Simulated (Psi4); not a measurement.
# A workflow on AlNH4 (SMILES [H][Al]([H])[NH2])

Aim: a structure relaxation (M06-2X/pcseg-1), then the harmonic vibrations of AlNH4. 

Program for the calculation: Psi4 1.11.

**1. The molecule**

AlNH4: 6 atoms, total charge 0, spin state singlet. SMILES: `[H][Al]([H])[NH2]`. Geometry: a GFN2-xTB relaxation, a rough one for these elements and not checked as a minimum. The run starts from this shape.

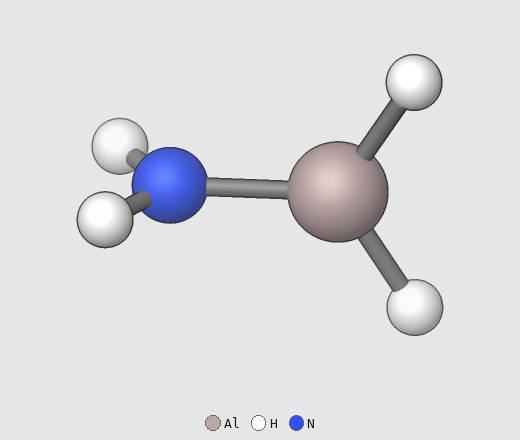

The structure, seen from a chosen angle (aluminium light grey, hydrogen white, nitrogen blue).

**2. A geometry optimisation at M06-2X/pcseg-1 (density fitting) (run 1)**

Contents of alh4n.xyz:

```xyz
6
AlH4N
Al     0.411220     0.709780     0.004090
H      1.951140     0.754090     0.040220
H     -0.317540     2.068550    -0.020570
N     -0.477760    -0.827010    -0.006690
H     -0.803830    -1.337930    -0.819770
H     -0.763230    -1.367490     0.802720
```

Contents of run.py:

```python
import numpy as np
from ase.calculators.psi4 import Psi4
from ase.io import read
from ase.optimize import LBFGS

a = read('alh4n.xyz')
calc = Psi4(atoms=a, method='m06-2x', basis='pcseg-1', memory='1600MB', num_threads=1, charge=0, multiplicity=1, label='psi4-calc')
a.calc = calc

opt = LBFGS(a)
done = opt.run(fmax=0.05, steps=40)
print('converged:', done)
for s, p in zip(a.symbols, a.positions):
    print(f'{s:2s} {p[0]:12.6f} {p[1]:12.6f} {p[2]:12.6f}')
```

Run with:

```sh
$ python run.py
```

psi4-calc.dat:

```text
[...]
  Running in c1 symmetry.
[...]
  Nuclear repulsion =   52.434771096216693
[...]
  Multiplicity = 1
[...]
  Nalpha       = 12
  Nbeta        = 12
[...]
    Number of basis functions: 52
[...]
   @DF-RKS iter   1:  -299.31740885876332   -4.68116e-01   1.33588e-02 DIIS/ADIIS
[...]
   @DF-RKS iter   9:  -299.53208698203940   -3.58114e-12   5.84645e-09 DIIS
[...]
    Orbital Energies [Eh]
    ---------------------
    Doubly Occupied:
       1A    -56.823947     2A    -14.717168     3A     -4.365204
       4A     -2.875080     5A     -2.870687     6A     -2.869837
       7A     -0.923682     8A     -0.539870     9A     -0.507658
      10A     -0.403114    11A     -0.350168    12A     -0.325001
[...]
  @DF-RKS Final Energy:  -299.53208698203940
   => Energetics <=
    Nuclear Repulsion Energy =             52.4347710962166929
    One-Electron Energy =                -518.2826978882899311
    Two-Electron Energy =                 179.2072482759403442
    DFT Exchange-Correlation Energy =     -12.8914084659065065
    Empirical Dispersion Energy =           0.0000000000000000
    VV10 Nonlocal Energy =                  0.0000000000000000
    Total Energy =                       -299.5320869820394023
[...]
 Multipole Moments:
 ------------------------------------------------------------------------------------
     Multipole            Electronic (a.u.)      Nuclear  (a.u.)        Total (a.u.)
 ------------------------------------------------------------------------------------
 L = 1.  Multiply by 2.5417464519 to convert [e a0] to [Debye]
 Dipole X            :          0.4280861           -0.6562415           -0.2281554
 Dipole Y            :          0.7100448           -1.1071783           -0.3971336
 Dipole Z            :         -0.0235236            0.0243214            0.0007978
 Magnitude           :                                                    0.4580072
[...]
  -Total Gradient:
     Atom            X                  Y                   Z
    ------   -----------------  -----------------  -----------------
       1        0.000319237483    -0.000615282785    -0.000347068365
       2       -0.000021104956    -0.000076191927     0.000221138031
       3       -0.000383963119     0.000206735878     0.000087662186
       4        0.000229194897     0.000445297632    -0.000186579347
       5       -0.000062850582    -0.000238716227     0.000175376839
       6       -0.000196333798     0.000079181092     0.000036298891
[...]
```

On the terminal:

```text
Step     Time          Energy          fmax
LBFGS:    0 hh:mm:ss    -8150.136993        0.623068
LBFGS:    1 hh:mm:ss    -8150.150304        0.458482
LBFGS:    2 hh:mm:ss    -8150.165610        0.163806
LBFGS:    3 hh:mm:ss    -8150.166815        0.124870
LBFGS:    4 hh:mm:ss    -8150.167401        0.064471
LBFGS:    5 hh:mm:ss    -8150.167771        0.082818
LBFGS:    6 hh:mm:ss    -8150.168370        0.095965
LBFGS:    7 hh:mm:ss    -8150.169077        0.121513
LBFGS:    8 hh:mm:ss    -8150.169976        0.108258
LBFGS:    9 hh:mm:ss    -8150.171376        0.160646
LBFGS:   10 hh:mm:ss    -8150.176233        0.296821
LBFGS:   11 hh:mm:ss    -8150.195377        1.787563
LBFGS:   12 hh:mm:ss    -8150.214567        1.650173
LBFGS:   13 hh:mm:ss    -8150.204751        3.135953
LBFGS:   14 hh:mm:ss    -8150.311903        1.443186
LBFGS:   15 hh:mm:ss    -8150.316380        1.503559
LBFGS:   16 hh:mm:ss    -8150.362326        0.849029
LBFGS:   17 hh:mm:ss    -8150.387052        0.703750
LBFGS:   18 hh:mm:ss    -8150.442396        1.503379
LBFGS:   19 hh:mm:ss    -8150.485825        0.663633
LBFGS:   20 hh:mm:ss    -8150.552976        0.738105
LBFGS:   21 hh:mm:ss    -8150.642575        0.700652
LBFGS:   22 hh:mm:ss    -8150.666766        0.350561
LBFGS:   23 hh:mm:ss    -8150.669364        0.342043
LBFGS:   24 hh:mm:ss    -8150.670241        0.312879
LBFGS:   25 hh:mm:ss    -8150.671224        0.206277
LBFGS:   26 hh:mm:ss    -8150.672545        0.215272
LBFGS:   27 hh:mm:ss    -8150.673442        0.218548
LBFGS:   28 hh:mm:ss    -8150.674914        0.220382
LBFGS:   29 hh:mm:ss    -8150.677037        0.265506
LBFGS:   30 hh:mm:ss    -8150.679369        0.188010
LBFGS:   31 hh:mm:ss    -8150.680629        0.095381
LBFGS:   32 hh:mm:ss    -8150.681215        0.128575
LBFGS:   33 hh:mm:ss    -8150.681733        0.165617
LBFGS:   34 hh:mm:ss    -8150.682389        0.161453
LBFGS:   35 hh:mm:ss    -8150.682973        0.099028
LBFGS:   36 hh:mm:ss    -8150.683246        0.039863
converged: True
Al     0.442075     0.752390    -0.004506
H      1.998418     0.687669     0.223642
H     -0.381813     2.078093    -0.220220
N     -0.454301    -0.776196    -0.003995
H     -1.457124    -0.867470    -0.124502
H     -0.043888    -1.693467     0.131389
```

Run time: 2 min. Hardware: 1 thread of Intel Xeon 6975P-C (Granite Rapids), shared host; peak memory 1.3 GiB.

The path in brief:

| step | energy from the first frame kept (eV) | largest force (eV/Å) |
| --- | --- | --- |
| 0 | 0.0000 | 0.6231 |
| 2 | -0.0286 | 0.1638 |
| 4 | -0.0304 | 0.0645 |
| 6 | -0.0314 | 0.0960 |
| 8 | -0.0330 | 0.1083 |
| 10 | -0.0392 | 0.2968 |
| 12 | -0.0776 | 1.6502 |
| 14 | -0.1749 | 1.4432 |
| 16 | -0.2253 | 0.8490 |
| 18 | -0.3054 | 1.5034 |
| 20 | -0.4160 | 0.7381 |
| 22 | -0.5298 | 0.3506 |
| 24 | -0.5332 | 0.3129 |
| 26 | -0.5356 | 0.2153 |
| 28 | -0.5379 | 0.2204 |
| 30 | -0.5424 | 0.1880 |
| 32 | -0.5442 | 0.1286 |
| 34 | -0.5454 | 0.1615 |
| 36 | -0.5463 | 0.0399 |

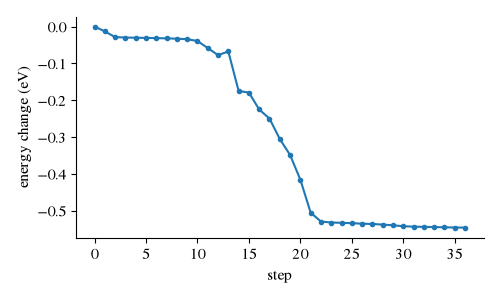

Energy along the run.

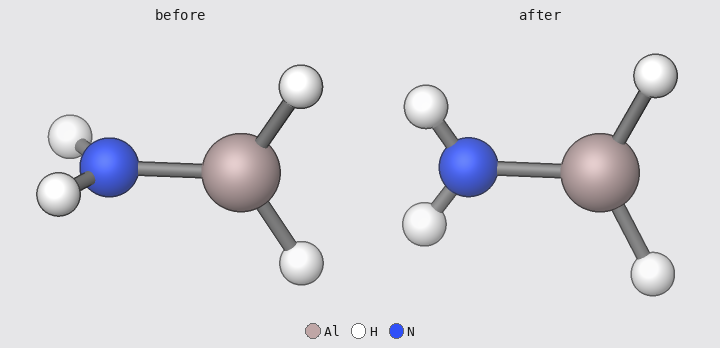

Before and after, at one scale.

After the run. Bond lengths: Al1–N4 1.772 Å, Al1–H2 1.574 Å, Al1–H3 1.576 Å, N4–H5 1.014 Å, N4–H6 1.014 Å. Angles: Al1–N4–H5 125.3°, Al1–N4–H6 125.1°, H2–Al1–N4 117.7°, H3–Al1–N4 117.5°, H5–N4–H6 109.6°, H2–Al1–H3 124.8°.

**3. The harmonic vibrations at M06-2X/pcseg-1 (density fitting) (run 2)**

Contents of alh4n.xyz:

```xyz
6
AlH4N
Al     0.415186     0.709083    -0.000365
H      1.971529     0.644362     0.227782
H     -0.408702     2.034785    -0.216079
N     -0.481191    -0.819504     0.000146
H     -1.484013    -0.910778    -0.120361
H     -0.070777    -1.736775     0.135530
```

Contents of alh4n_ase.py:

```python
import numpy as np
from ase.calculators.psi4 import Psi4
from ase.io import read
from ase.vibrations import Vibrations

mol = read('alh4n.xyz')
calc = Psi4(atoms=mol, method='m06-2x', basis='pcseg-1', memory='1600MB', num_threads=1, charge=0, multiplicity=1, label='calc')
mol.calc = calc

vib = Vibrations(mol, delta=0.005)
vib.run()
vib.summary()
```

Run with:

```sh
$ python alh4n_ase.py
```

calc.dat:

```text
[...]
  Running in c1 symmetry.
[...]
  Nuclear repulsion =   52.431847371952365
[...]
  Multiplicity = 1
[...]
  Nalpha       = 12
  Nbeta        = 12
[...]
    Number of basis functions: 52
[...]
   @DF-RKS iter   1:  -299.31744715008819   -4.68386e-01   1.33569e-02 DIIS/ADIIS
[...]
   @DF-RKS iter   9:  -299.53208587433704   -3.80851e-12   5.86838e-09 DIIS
[...]
    Orbital Energies [Eh]
    ---------------------
    Doubly Occupied:
       1A    -56.823940     2A    -14.717227     3A     -4.365198
       4A     -2.875075     5A     -2.870681     6A     -2.869831
       7A     -0.923569     8A     -0.539802     9A     -0.507602
      10A     -0.403097    11A     -0.350165    12A     -0.324992
[...]
  @DF-RKS Final Energy:  -299.53208587433704
   => Energetics <=
    Nuclear Repulsion Energy =             52.4318473719523652
    One-Electron Energy =                -518.2774260196033538
    Two-Electron Energy =                 179.2047747299166645
    DFT Exchange-Correlation Energy =     -12.8912819566027235
    Empirical Dispersion Energy =           0.0000000000000000
    VV10 Nonlocal Energy =                  0.0000000000000000
    Total Energy =                       -299.5320858743370422
[...]
 Multipole Moments:
 ------------------------------------------------------------------------------------
     Multipole            Electronic (a.u.)      Nuclear  (a.u.)        Total (a.u.)
 ------------------------------------------------------------------------------------
 L = 1.  Multiply by 2.5417464519 to convert [e a0] to [Debye]
 Dipole X            :          0.4279346           -0.6562405           -0.2283059
 Dipole Y            :          0.7101562           -1.1071797           -0.3970234
 Dipole Z            :         -0.0251001            0.0286940            0.0035939
 Magnitude           :                                                    0.4580001
[...]
  -Total Gradient:
     Atom            X                  Y                   Z
    ------   -----------------  -----------------  -----------------
       1        0.000318302037    -0.000620047683    -0.000343511976
       2       -0.000019471932    -0.000076050714     0.000208748956
       3       -0.000387710301     0.000206936410     0.000114481182
       4       -0.000031275160     0.000931489971    -0.000355913340
       5       -0.000072166020    -0.000198346168     0.000173130849
       6        0.000076852989    -0.000443523897     0.000184420664
[...]
```

The script printed:

```text
---------------------
  #    meV     cm^-1
---------------------
  0    1.8i     14.8i
  1    0.9i      7.6i
  2    0.5i      3.9i
  3    0.2i      1.7i
  4    0.5       4.2
  5    3.8      30.8
  6   51.4     414.4
  7   59.4     479.4
  8   60.3     486.3
  9   77.2     622.9
 10   91.2     735.8
 11   94.0     758.1
 12  104.6     843.3
 13  191.4    1543.5
 14  246.3    1986.3
 15  247.3    1994.6
 16  444.3    3583.6
 17  455.4    3673.0
---------------------
Zero-point energy: 1.064 eV
```

Wall time 2 min (1 thread of Intel Xeon 6975P-C (Granite Rapids), shared host); peak memory 1.3 GiB.

**4. Results**

| quantity | value |
| --- | --- |
| run 1, M06-2X/pcseg-1: total energy at the end | -299.53209 Eh |
| run 1, M06-2X/pcseg-1: dipole moment | 1.16 D |
| run 1, M06-2X/pcseg-1: HOMO energy | -8.84 eV |
| run 1, M06-2X/pcseg-1: LUMO energy | -0.08 eV |
| run 1, M06-2X/pcseg-1: HOMO–LUMO gap | 8.77 eV |

**Reading.** The optimisation (run 1, M06-2X/pcseg-1) took 36 steps and changed the energy by -0.546 eV.
